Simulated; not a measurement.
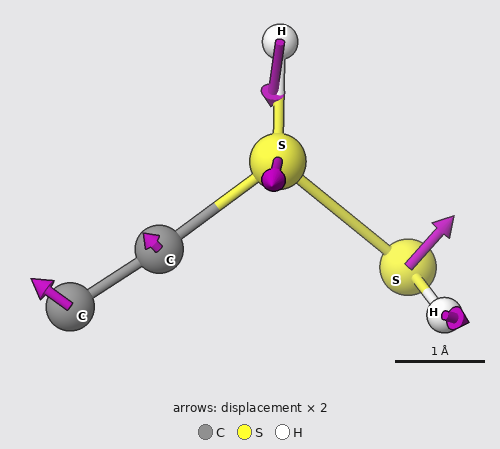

A relaxation of C₂H₂S₂. The starting structure is drawn; purple arrows show the displacements, magnified 2 times. The two geometries are superimposed by the best rigid fit.

The picture is a ball-and-stick view, seen face on.



These are results of RKS PBE-D4/def2-SVP, not measurements. Set-up: force threshold 0.03 eV/Å; at most 250 steps.

What did the optimiser do to the structure, and how much energy did it gain?

Answer. The atom that moves furthest after the best rigid fit is an H atom (0.50 Å). Largest moves by element: H 0.50 Å, S 0.46 Å, C 0.29 Å. Among the contacts that change: S–S 2.055 → 2.266 Å, C–C 1.205 → 1.285 Å, C–S 1.676 → 1.639 Å, H–S 1.360 → 1.390 Å. Among the angles between lasting bonds that change: S–S–H 123.9° → 88.0°, C–S–H 127.6° → 104.5°, C–S–S 103.9° → 114.0°. Over 9 accepted moves (10 points after the start) the energy falls by 1.755 eV. The largest force component goes from 5.1 to 0.023 eV/Å. The line search rejected the trial step at point 6 of the run, counted from 0. Cost: 13 s on 2 threads of Arm Neoverse V1, on a shared host.
